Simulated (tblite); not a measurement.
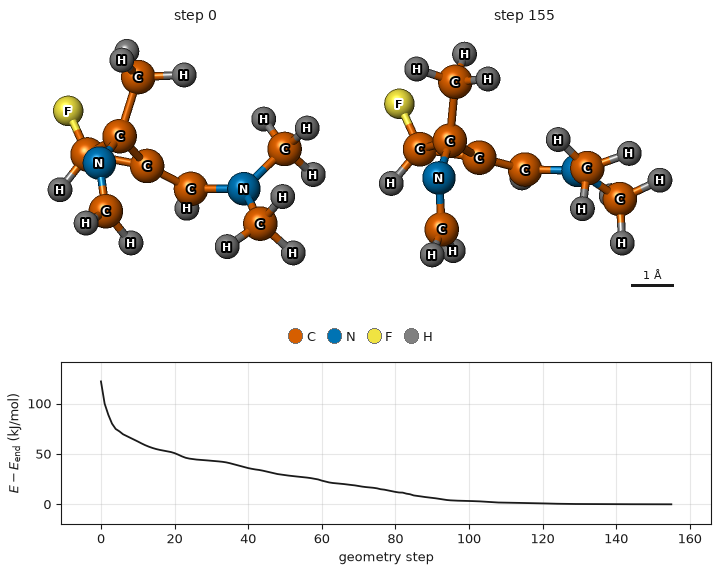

First and last geometry of a relaxation of C₈H₁₃FN₂, with the history of the run. A ball-and-stick model, seen at a tilt.

These are results of tblite, GFN2-xTB geometry optimisation, gas phase, not measurements. 

What do the curves and the structures tell?

It converged. The largest move after the best rigid fit is that of an H atom, 2.60 Å. Largest moves by element: H 2.60 Å, C 1.36 Å, N 0.48 Å, F 0.23 Å. Some distances before and after: C–N 1.419 → 1.367 Å, C–H 1.127 → 1.090 Å, C–N 1.474 → 1.441 Å, C–C 1.473 → 1.453 Å. Bond angles that change, for instance: N–C–C 120.3° → 111.7°, C–N–C 131.1° → 122.5°, N–C–C 110.2° → 118.6°. Among other motions, torsion angles change about C–C by about 40°, C–N by about 25°. After 155 geometry steps the energy has fallen by 122.0 kJ/mol. The run took 0.97 s on 2 threads of AMD EPYC 9R45 96-Core Processor (shared host).

| step | E − E(0), kJ/mol |
| --- | --- |
| 0 | 0.00 |
| 1 | -22.07 |
| 2 | -33.11 |
| 3 | -41.87 |
| 4 | -47.18 |
| 5 | -49.54 |
| 6 | -52.43 |
| 7 | -54.20 |
| 8 | -55.90 |
| 9 | -57.64 |
| 10 | -59.60 |
| 18 | -69.34 |
| 25 | -77.12 |
| 33 | -79.77 |
| 41 | -86.75 |
| 48 | -91.94 |
| 56 | -95.45 |
| 63 | -100.81 |
| 71 | -104.40 |
| 79 | -108.86 |
| 86 | -113.62 |
| 94 | -117.69 |
| 102 | -118.88 |
| 109 | -120.26 |
| 117 | -120.79 |
| 124 | -121.41 |
| 132 | -121.71 |
| 140 | -121.86 |
| 147 | -121.90 |
| 155 | -121.96 |
